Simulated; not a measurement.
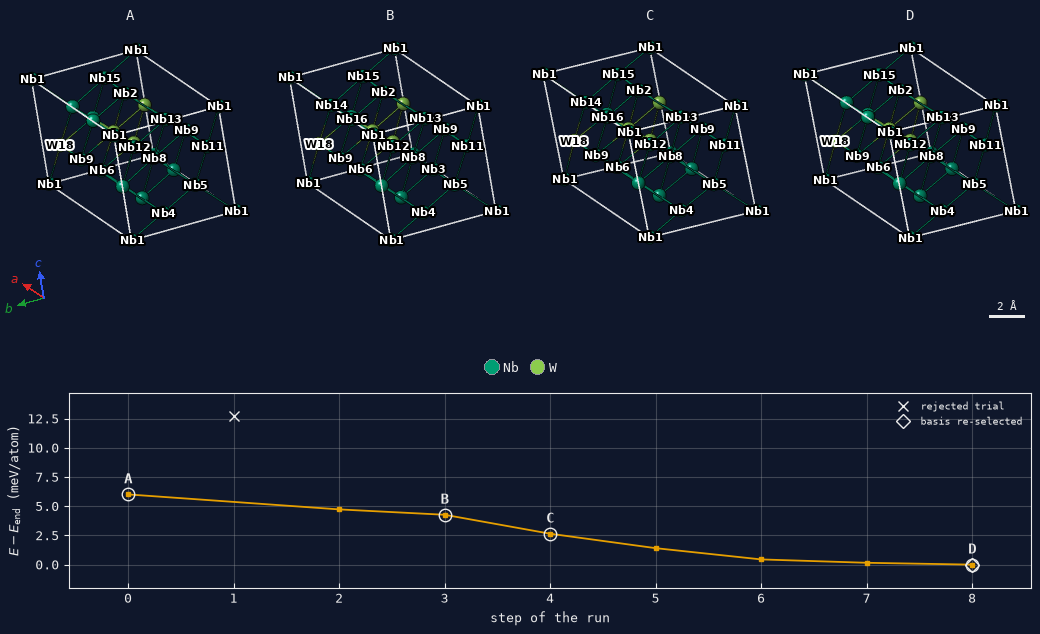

Frames of a relaxation of a crystal of Nb$_{4}$W (a generated structure, set up in P1) (coarse preliminary run), marked on the history of the run. Style: ball-and-stick. Shown: the cell of the calculation, from a free direction.

Case: elements placed on the bcc lattice at random, relaxed further on a centred mesh.

Level of theory: DFT r2SCAN, scalar-relativistic, plane waves, PAW. Settings: plane-wave cutoff 500 eV; k-point mesh 3 × 3 × 3; occupations gaussian; smearing width 0.1 eV; no spin polarisation; cell and atoms relaxed; force threshold 0.04 eV/Å; at most 25 steps.

Question: Describe the path.

Answer: The energy falls by 6.0 meV per atom in 6 accepted moves (8 points after the start). The largest force component goes from 0.24 to 0.029 eV/Å. Pressure: 1.46 GPa at the start and −0.05 GPa at the end. The line search rejected the trial step at point 1 of the run. At 1 point the geometry stayed and the basis and grid were re-selected for the new cell (energy shift of 0.2 meV per atom at most each time). The largest moves relative to the cell, 0.020 Å, are those of Nb atoms. Largest moves by element: Nb 0.020 Å, W 0.008 Å. Cell: a 7.126 → 7.210 Å (+1.2 %), b 7.129 → 7.177 Å (+0.7 %), c 7.123 → 7.190 Å (+0.9 %), α 80.4° → 78.3°, β 80.0° → 78.0°, γ 80.3° → 78.2°. Volume +1.0 %. Near-neighbour distances that change, for instance: Nb–W 2.803 → 2.921 Å, Nb–W 2.834 → 2.948 Å, Nb–Nb 2.854 → 2.965 Å, Nb–Nb 2.847 → 2.951 Å. The space group stays P-1 (No. 2). The run took 3 min on 4 threads of AMD EPYC 9R45 96-Core Processor (Zen 5), on a shared host, peak memory 2.6 GiB. From step 0 to 3: Nb atoms move most (0.02 Å), volume +0.8 %, energy −1.7 meV per atom. From step 3 to 4: a Nb atom moves most (0.03 Å), volume +0.5 %, energy −1.6 meV per atom. From step 4 to 8: a Nb atom moves most (0.03 Å), volume −0.3 %, energy −2.6 meV per atom.

```tsv
step	E − E(0), meV/atom	largest force component, eV/Å	pressure, GPa	volume, Å³/atom	note
0	0.00	0.2415	1.46	17.381	
1	6.67	0.3119	-4.41	17.924	rejected
2	-1.28	0.0398	-0.16	17.523	
3	-1.74	0.0640	0.02	17.518	
4	-3.37	0.2677	-0.50	17.611	
5	-4.60	0.0743	0.15	17.527	
6	-5.57	0.0936	-0.07	17.563	
7	-5.85	0.0291	-0.05	17.558	
8	-6.01	0.0291	-0.05	17.558	same geometry, new basis
```
